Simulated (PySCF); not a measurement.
# C₃H₈Cl₂OSi: what the fields show

Input

```
{"job": {"kind": "nmr", "xc": "PBE0", "basis": "pcSseg-1"}, "charge": 0, "multiplicity": 1}
C     -0.419640     1.830760     1.038669
O     -0.391050     1.049803    -0.129261
C      0.285609    -0.197934    -0.009259
C     -0.530851    -1.242827     0.750200
Si     0.618126    -0.629558    -1.847732
Cl     2.076316     0.572391    -2.529825
Cl     1.203679    -2.557797    -2.006132
H      0.592197     1.993279     1.429464
H     -1.034325     1.373343     1.820773
H     -0.855165     2.787181     0.755728
H      1.232656    -0.036805     0.533277
H     -0.024574    -2.203266     0.710417
H     -0.654088    -0.962774     1.794239
H     -1.514753    -1.343926     0.299096
H     -0.588549    -0.423881    -2.631567
```

Run with:

```sh
OMP_NUM_THREADS=1 python probes_run.py task.json out
```

Geometry: GFN2-xTB.

All numbers below come from PBE0/pcSseg-1, SCF density, gas phase, non-relativistic (PySCF 2.14.0).

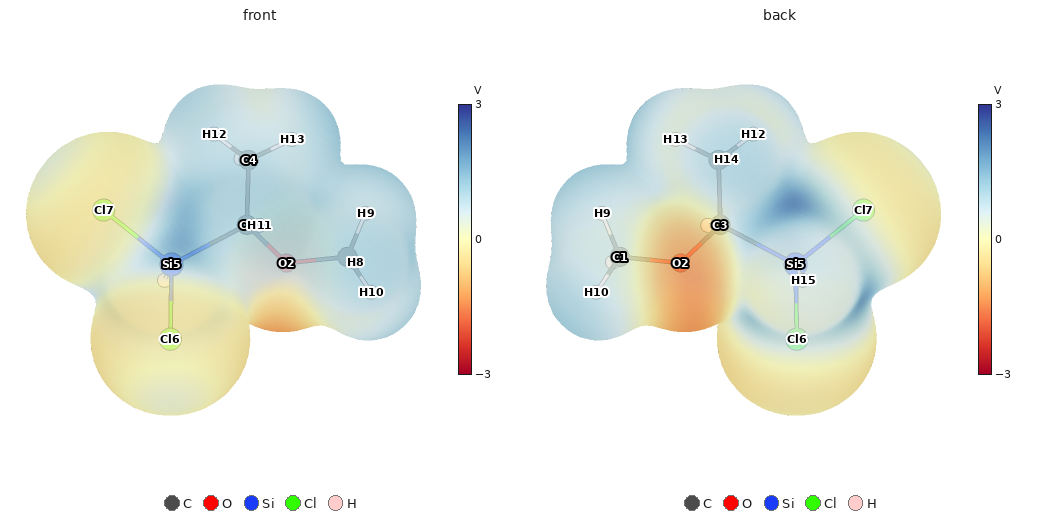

Figure 1. The electrostatic potential painted on the density surface at 0.004 e/bohr³, seen from the front and from behind; red is negative and blue positive.

**Where is the surface potential most negative and most positive?**

The most negative region (about −1.4 V, or −32 kcal/mol for a unit charge) lies over O2, the most positive (about +2.0 V, or +46 kcal/mol for a unit charge) over Si5. Cl6 shows a σ-hole: about +0.3 V, or +7 kcal/mol for a unit charge at the tip opposite its bond, against about −0.3 V, or −7 kcal/mol for a unit charge on its flanks. Cl7 shows a σ-hole: about +0.4 V, or +9 kcal/mol for a unit charge at the tip opposite its bond, against about −0.1 V on its flanks. O2 is a likely acceptor of a hydrogen bond.

**How polar is the molecule by this calculation?**

Its dipole moment is 2.61 D.

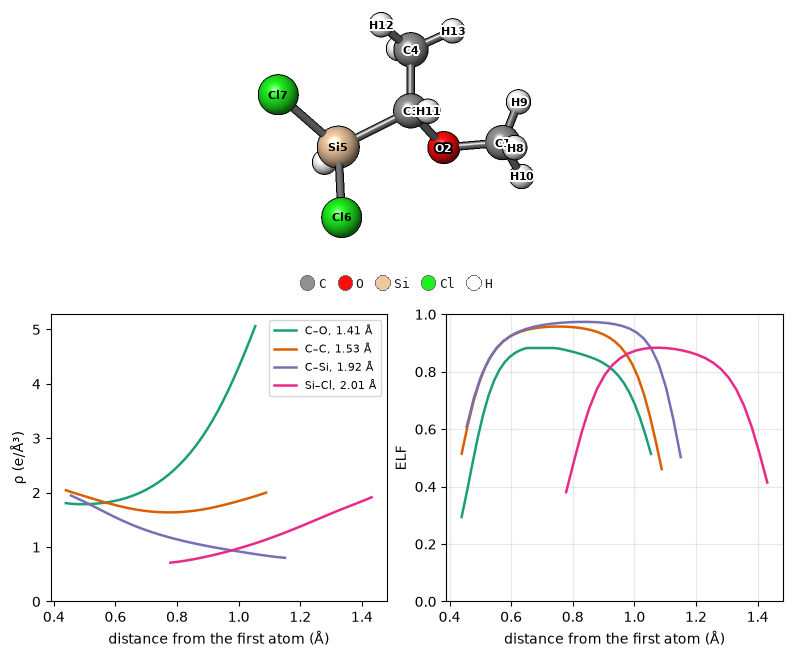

Figure 2. Electron density and electron localisation function along straight lines between neighbouring atoms. The curves leave out the atomic cores. The structure is drawn too.

**What can be read from the curves?**

C–O (1.41 Å): the density is about 2.1 e/Å³ at the midpoint, with its minimum of 1.8 e/Å³ about 0.5 Å from C; the ELF peaks at about 0.90 between the atoms, as expected for a shared but strongly polarised pair.
C–C (1.53 Å): ρ at the midpoint is about 1.6 e/Å³; the ELF peaks at about 0.95 between the atoms (a shared electron pair).
C–Si (1.92 Å): ρ at the midpoint is about 0.96 e/Å³; the ELF peaks at about 1 between the atoms (a covalent bond).
Si–Cl (2.01 Å): the density is about 0.98 e/Å³ at the midpoint; the ELF peaks at about 0.90 between the atoms (a shared but strongly polarised pair).

Cost: the PBE0/pcSseg-1 NMR shielding run behind this (15 atoms in its input) took 58 s on one thread of Arm Neoverse V1, with a peak memory of 0.82 GiB. The host was shared with other jobs, which can slow a run.
